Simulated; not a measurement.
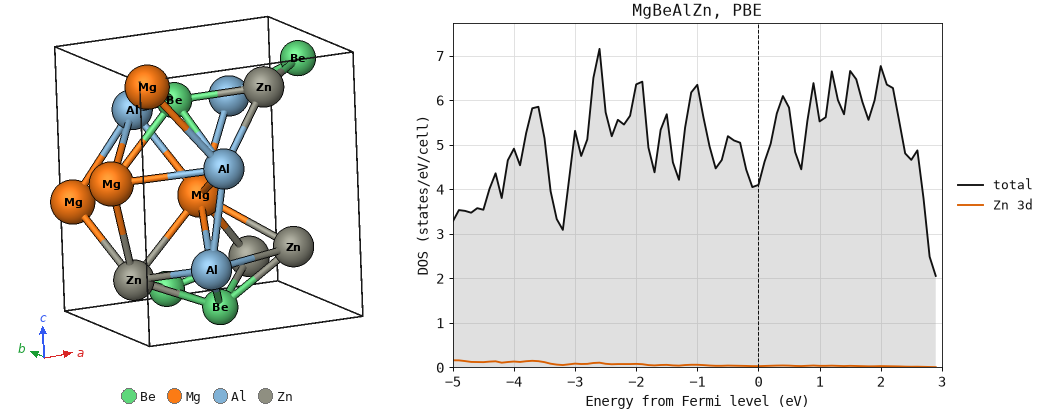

Density of states, beside the structure. Energies are counted from the Fermi level. The partial curves are projected on Löwdin-orthogonalised atomic shells; they sum to less than the total at higher energies, where shells without a projector contribute.

Structure: MgBeAlZn, space group P1 (No. 1), 16 atoms in the cell.

Method: DFT PBE, scalar-relativistic, plane waves, PAW, no spin polarisation, 5×5×6 k mesh, 420 eV cutoff, Gaussian smearing of 0.1 eV.

Q: Metal or insulator, and how many states lie at the Fermi level?

A: It is a metal. The density of states at the Fermi level is about 4.4 per eV and cell (mean within 0.25 eV), or 0.28 per atom.

The structure was built from a prototype or by substitution, so it need not be a known phase.

Run time: the PBE single point behind this (16 atoms in its input) took 83 s (wall time) on 4 threads of Intel Xeon at 2.5 GHz (Skylake/Cascade Lake), with a peak memory of 1.2 GiB. The host was shared, and the program was a development build.
